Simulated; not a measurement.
# Work function of Sc(0001) under Br

PBEsol in the unnamed code; the work function is that of the covered face.

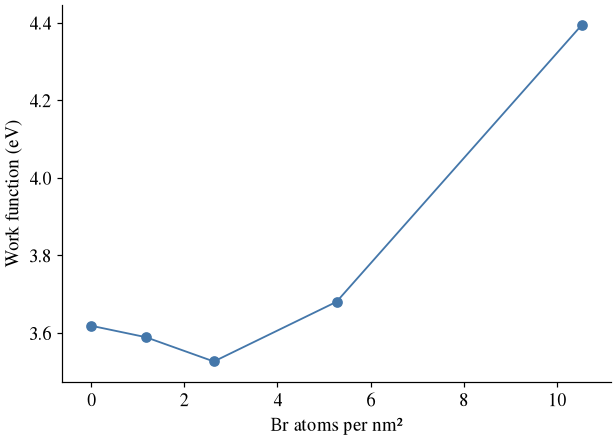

The clean face has 3.62 eV. With Br the work function first falls to 3.53 eV at 2.6 per nm² and then rises to 4.39 eV at 10.5 per nm², the densest layer that was run. Br was placed in hcp hollows in every run. Whether layers this dense form on the real surface, or with other sites, isn't tested.

| Br per nm² | work function (eV) |
| --- | --- |
| 0.00 | 3.62 |
| 1.17 | 3.59 |
| 2.63 | 3.53 |
| 5.27 | 3.68 |
| 10.54 | 4.39 |

Unless a measurement is named, the values are calculated.

Measured cost of this study's runs, whether or not they are used above (unnamed code, PBEsol, cutoff 420 eV), all on 8 threads of Arm Neoverse V2, shared host:

| run | formula | atoms | k-mesh | wall time |
| --- | --- | --- | --- | --- |
| relaxation of atoms | Sc | 4 | 10×10×1 | 3.8 s |
| relaxation of atoms | Sc36Br | 37 | 4×4×1 | 3.4 min |
| relaxation of atoms and DOS | Sc16Br | 17 | 5×5×1 | 60 s |
| relaxation of atoms and DOS | Sc8Br | 18 | 5×5×1 | 86 s |
| relaxation of atoms | Sc4Br | 5 | 10×10×1 | 9.1 s |
